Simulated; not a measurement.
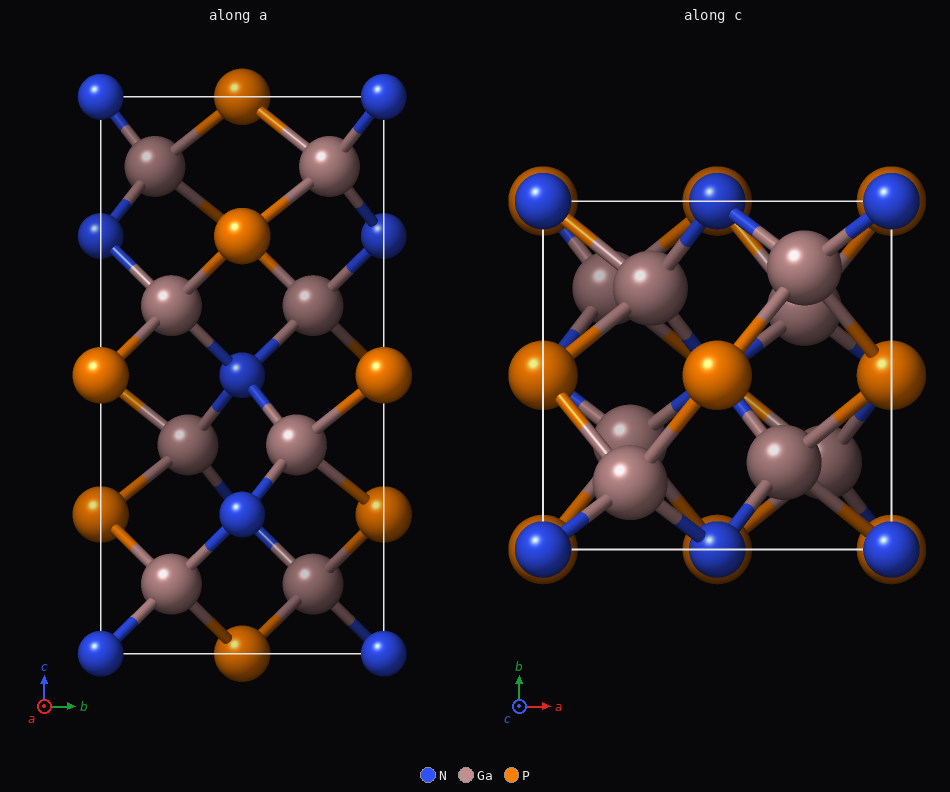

The structure above is drawn in ball-and-stick style and viewed along the a axis and along the c axis. The conventional unit cell is drawn as a box.

Ga$_{2}$PN, space group I-42d (No. 122), a = 4.99 Å, b = 4.99 Å, c = 9.82 Å, α = 90.00°, β = 90.00°, γ = 90.00°.

Computational set-up: difference of finished runs, DFT, PBE, plane waves, PAW, a 420 eV plane-wave basis.

Is it conducting or gapped at this level?

A semiconductor at this level, with a gap of 1.35 eV.

Its origin is a structure type filled with these elements by a generator (whether the compound takes this form wasn't checked). Earlier steps of the study may have refined or changed the cell and positions. A calculation with the program used it as input.
